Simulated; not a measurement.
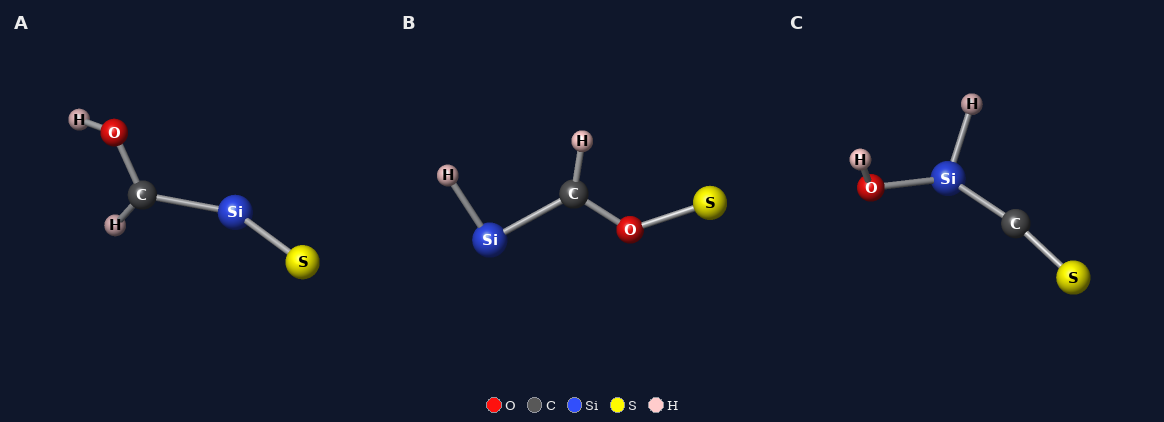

3 stationary structures of one formula. Geometries: PBE0-D4/def2-TZVP. Electronic energies: RHF-CCSD(T) (frozen core)/def2-TZVPP, without zero-point energy. No frequency run is at hand to confirm each as a minimum.

### Which structure is the most stable?

C is lowest (C1); A lies 68.5 kJ/mol above it (C1), B lies 318.3 kJ/mol above it (Cs).

Time and hardware: 3 timed runs behind this (CCSD(T)/def2-TZVPP; inputs of 6 atoms) took 40 to 45 s of wall time each, on 2 threads of Arm Neoverse V2. The hosts were shared, so the times are rough. The program was a development build.
